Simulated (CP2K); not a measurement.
# GFN2-xTB run of C2ClF2O+ (SMILES [O+]#CC(F)(F)Cl)

What is the vertical ionisation energy of C2ClF2O+ at GFN2-xTB? 

Program for the calculation: CP2K 2026.2.

3 further runs of the same task are left out: 2 that didn't finish, 1 set aside as unsound or not needed.

### 1 The structure to begin with

The species is C2ClF2O+ (6 atoms), meant as a singlet with charge +1. SMILES: `[O+]#CC(F)(F)Cl`. The shape is that of a GFN2-xTB optimisation.

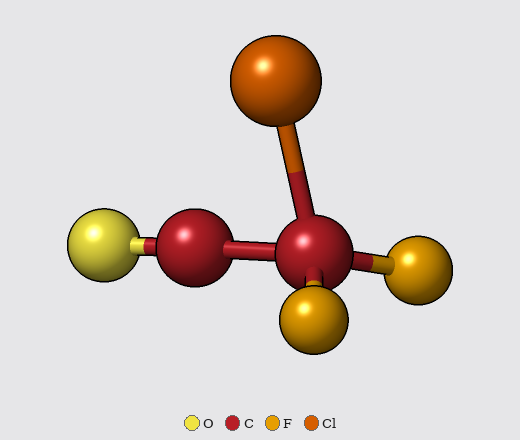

The structure, seen from a chosen angle (oxygen yellow, carbon red, fluorine amber, chlorine orange).

### 2 Energy and forces at GFN2-xTB

Input file mol.inp:

```
&GLOBAL
 PROJECT mol
 RUN_TYPE ENERGY_FORCE
 PRINT_LEVEL MEDIUM
&END

&FORCE_EVAL
 METHOD Quickstep
 &DFT
  CHARGE 1
  &QS
   METHOD XTB
   EPS_DEFAULT 1.0E-10
   &XTB
    GFN_TYPE TBLITE
    &TBLITE
     METHOD GFN2
    &END
    CHECK_ATOMIC_CHARGES F
   &END
  &END
  ! isolated system
  &POISSON
   PERIODIC NONE
   POISSON_SOLVER ANALYTIC
  &END
  &SCF
   SCF_GUESS ATOMIC
   EPS_SCF 1.0E-06
   MAX_SCF 150
   ADDED_MOS 8
   &DIAGONALIZATION
    ALGORITHM STANDARD
   &END
   &MIXING
    METHOD DIRECT_P_MIXING
    ALPHA 0.4
   &END
   &SMEAR ON
    METHOD FERMI_DIRAC
    ELECTRONIC_TEMPERATURE [K] 300
   &END
  &END
  ! extra output
  &PRINT
   &MOMENTS
    PERIODIC F
    REFERENCE COM
    MAX_MOMENT 1
   &END
   &MO ON
    ENERGIES T
    OCCUPATION_NUMBERS T
    NDIGITS 6
    &EACH
     QS_SCF 0
    &END
    ADD_LAST NUMERIC
   &END
   &HIRSHFELD OFF
   &END
  &END
 &END
 &SUBSYS
  ! box in angstrom
  &CELL
   ABC 12.2 12.6 13.1
   PERIODIC NONE
  &END
  &COORD
   UNIT bohr
   O      0.2887690    -2.5563648     2.9452704
   C      0.2227609    -1.2641512     1.2718046
   C      0.1747619     0.3908143    -0.9458079
   F     -0.9783868    -0.4404385    -2.9492011
   F      2.2542354     1.5756536    -1.5075668
   Cl    -1.9621404     2.2945055     1.1855008
  &END
  &TOPOLOGY
   &CENTER_COORDINATES
   &END
  &END
 &END
 &PRINT
  &FORCES ON
  &END
 &END
&END
```

Command:

```console
$ OMP_NUM_THREADS=1 cp2k.psmp mol.inp > mol.out
```

Output, cut to the lines that bear on the results:

```text
CP2K| version string:                                       CP2K version 2026.2
[...]
 GLOBAL| Method name                                                        CP2K
[...]
 GLOBAL| Run type                                                   ENERGY_FORCE
[...]
                             - Atoms:                                          6
[...]
                             - Spherical basis functions:                     29
[...]
 Number of electrons:                                                         34
[...]
  *** SCF run converged in    18 steps ***
[...]
  Fermi energy:                                                -0.63976133522060
[...]
 TB_DIPOLE| Moment [Debye]          0.21094716      -1.95455495       2.25497530
 TB_DIPOLE| Derivative [a.u.]       0.00000000       0.00000000       0.00000000
[...]
 ENERGY| Total FORCE_EVAL ( QS ) energy [hartree]            -21.755865301709008
 FORCES| Atomic forces [hartree/bohr]
 FORCES|   Atom     x               y               z               |f|
 FORCES|      1 -5.01727840E-05  2.45648882E-04 -2.54404695E-04   3.57186828E-04
 FORCES|      2 -1.11307338E-05 -1.86119913E-05 -1.16624340E-04   1.18623506E-04
 FORCES|      3  3.33739217E-04 -1.28951074E-06  6.56232734E-04   7.36223423E-04
 FORCES|      4 -7.11842187E-05 -6.65575413E-05 -1.98181828E-04   2.20846409E-04
 FORCES|      5 -2.66877937E-04 -9.72041992E-05 -3.97018726E-05   2.86790391E-04
 FORCES|      6  6.56264565E-05 -6.19856395E-05 -4.73199981E-05   1.01922684E-04
 FORCES| Sum    -3.64020879E-17 -1.49213324E-16 -7.75882180E-18
 FORCES| Total atomic force                                       1.53785329E-16
[...]
```

Run time: 0.3 s. Hardware: 1 thread of Arm Neoverse V1, shared host.

### 3 Doublet [C2ClF2O]2+, same level

Input file job.inp:

```
&GLOBAL
    PROJECT_NAME job
    RUN_TYPE ENERGY_FORCE
    PRINT_LEVEL MEDIUM
&END GLOBAL

&FORCE_EVAL
    METHOD QS
    &DFT
        CHARGE 2
        MULTIPLICITY 2
        UKS T
        &QS
            METHOD XTB
            EPS_DEFAULT 1.0E-10
            &XTB
                GFN_TYPE TBLITE
                &TBLITE
                    METHOD GFN2
                &END TBLITE
                CHECK_ATOMIC_CHARGES F
            &END XTB
        &END QS
        &POISSON
            PERIODIC NONE
            POISSON_SOLVER ANALYTIC
        &END POISSON
        &SCF
            SCF_GUESS ATOMIC
            EPS_SCF 1.0E-06
            MAX_SCF 150
            ADDED_MOS 4
            &DIAGONALIZATION
                ALGORITHM STANDARD
            &END DIAGONALIZATION
            &MIXING
                METHOD DIRECT_P_MIXING
                ALPHA 0.4
            &END MIXING
            &SMEAR ON
                METHOD FERMI_DIRAC
                ELECTRONIC_TEMPERATURE [K] 300
            &END SMEAR
        &END SCF
        &PRINT
            &MOMENTS
                PERIODIC F
                REFERENCE COM
                MAX_MOMENT 1
            &END MOMENTS
            &MO ON
                ENERGIES T
                OCCUPATION_NUMBERS T
                NDIGITS 6
                &EACH
                    QS_SCF 0
                &END EACH
                ADD_LAST NUMERIC
            &END MO
            &HIRSHFELD OFF
            &END HIRSHFELD
        &END PRINT
    &END DFT
    # atoms, cell and kinds
    &SUBSYS
        &CELL
            ABC 12.2 12.6 13.1
            PERIODIC NONE
        &END CELL
        &COORD
            UNIT bohr
            O      0.2887690    -2.5563648     2.9452704
            C      0.2227609    -1.2641512     1.2718046
            C      0.1747619     0.3908143    -0.9458079
            F     -0.9783868    -0.4404385    -2.9492011
            F      2.2542354     1.5756536    -1.5075668
            Cl    -1.9621404     2.2945055     1.1855008
        &END COORD
        &TOPOLOGY
            &CENTER_COORDINATES
            &END CENTER_COORDINATES
        &END TOPOLOGY
    &END SUBSYS
    # extra output
    &PRINT
        &FORCES ON
        &END FORCES
    &END PRINT
&END FORCE_EVAL
```

Command:

```console
$ OMP_NUM_THREADS=1 cp2k.psmp -i job.inp > job.out 2>&1
```

Output, cut to the lines that bear on the results:

```text
CP2K| version string:                                       CP2K version 2026.2
[...]
 GLOBAL| Method name                                                        CP2K
[...]
 GLOBAL| Run type                                                   ENERGY_FORCE
[...]
                             - Atoms:                                          6
[...]
                             - Spherical basis functions:                     29
[...]
 Number of electrons:                                                         17
[...]
  *** SCF run converged in    35 steps ***
[...]
  Fermi energy:                                                -0.99604941984766
[...]
 TB_DIPOLE| Moment [Debye]         -0.38743140      -1.84289602       3.44767103
 TB_DIPOLE| Derivative [a.u.]       0.00000000       0.00000000       0.00000000
[...]
 ENERGY| Total FORCE_EVAL ( QS ) energy [hartree]            -20.894809707977430
 FORCES| Atomic forces [hartree/bohr]
 FORCES|   Atom     x               y               z               |f|
 FORCES|      1  3.95194938E-03  1.87300455E-02 -3.53742796E-02   4.02215386E-02
 FORCES|      2  5.02710291E-03 -4.99885350E-02  5.89968791E-02   7.74903680E-02
 FORCES|      3  1.45844157E-02  1.24831706E-02 -4.91409924E-02   5.27576712E-02
 FORCES|      4  4.99054000E-03 -6.99831888E-05  1.03762122E-02   1.15141725E-02
 FORCES|      5 -7.43250394E-03 -7.74988291E-03  5.03041735E-03   1.18578201E-02
 FORCES|      6 -2.11215041E-02  2.65951850E-02  1.01117633E-02   3.54354280E-02
 FORCES| Sum     5.55111512E-17 -5.58580959E-16  4.14598911E-16
 FORCES| Total atomic force                                       6.97844132E-16
[...]
```

Run time: 0.38 s. Hardware: 1 thread of Arm Neoverse V1, shared host.

### 4 Outcome

At GFN2-xTB:

| quantity | value |
| --- | --- |
| singlet C2ClF2O+: total energy | -21.75587 Eh |
| singlet C2ClF2O+: HOMO energy | -19.68 eV |
| singlet C2ClF2O+: LUMO energy | -16.53 eV |
| singlet C2ClF2O+: HOMO–LUMO gap | 3.14 eV |
| singlet C2ClF2O+: largest force on an atom | 0.038 eV/Å |
| doublet [C2ClF2O]2+: total energy | -20.89481 Eh |
| doublet [C2ClF2O]2+: HOMO energy (highest over α and β) | -27.15 eV |
| doublet [C2ClF2O]2+: LUMO energy (lowest over α and β) | -27.06 eV |
| doublet [C2ClF2O]2+: largest force on an atom | 3.985 eV/Å |
| vertical ionisation energy (to the doublet dication) | 23.431 eV |

**Reading.** The vertical ionisation energy comes to 23.43 eV (2261 kJ/mol). No empirical shift is applied, and without it xTB methods put this difference several eV too high.
